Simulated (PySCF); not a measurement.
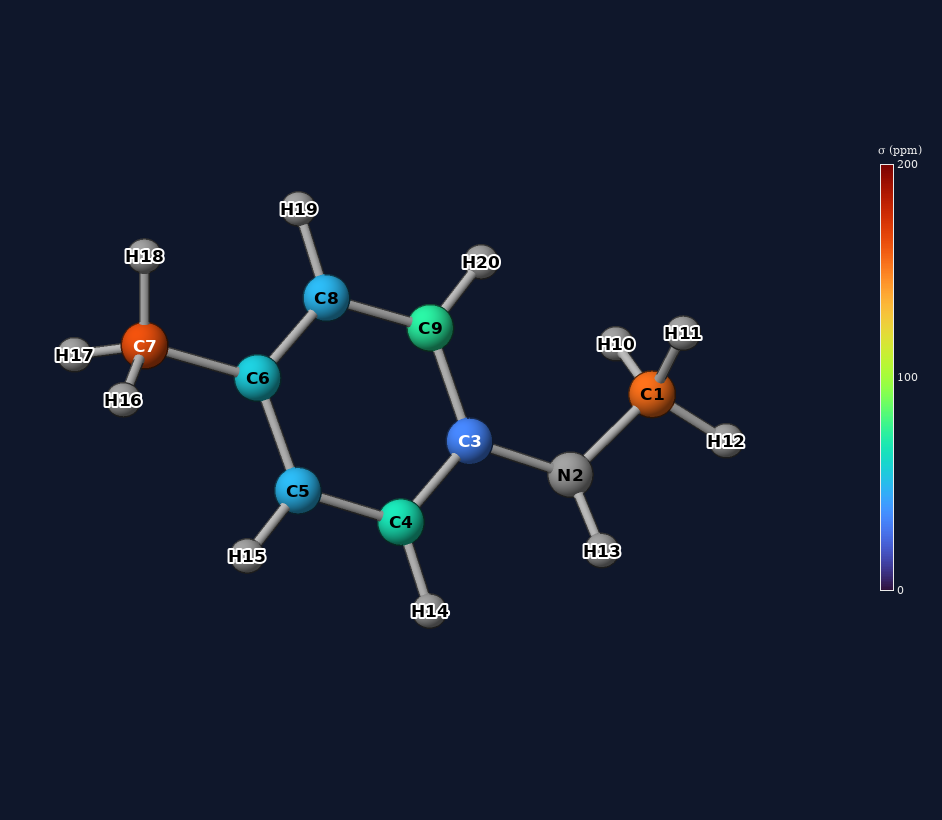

Atoms are coloured by their isotropic NMR shieldings (C only, the others grey). The computed structure is the end point of a PBE0-D3(BJ)/def2-SVP optimisation. No frequency run is at hand to confirm it as a minimum. Method: GIAO PBE0/pcSseg-1 NMR shielding, non-relativistic, IEF-PCM methanol (PySCF 2.14.0).

Which C atom is the most shielded (lowest chemical shift)?

C7 (163.2 ppm).

Which C atom is the least shielded (highest chemical shift)?

C3 (33.2 ppm).

How wide is the range of C shifts?

130.0 ppm.

List the isotropic NMR shieldings of the C atoms.

| atom | σ (ppm) |
| --- | --- |
| C1 | 154.6 |
| C3 | 33.2 |
| C4 | 66.8 |
| C5 | 49.1 |
| C6 | 55.8 |
| C7 | 163.2 |
| C8 | 48.9 |
| C9 | 73.3 |

Cost: the PBE0/pcSseg-1 NMR shielding run behind this (20 atoms in its input) took 38 s (wall time) on one thread (processor not recorded).
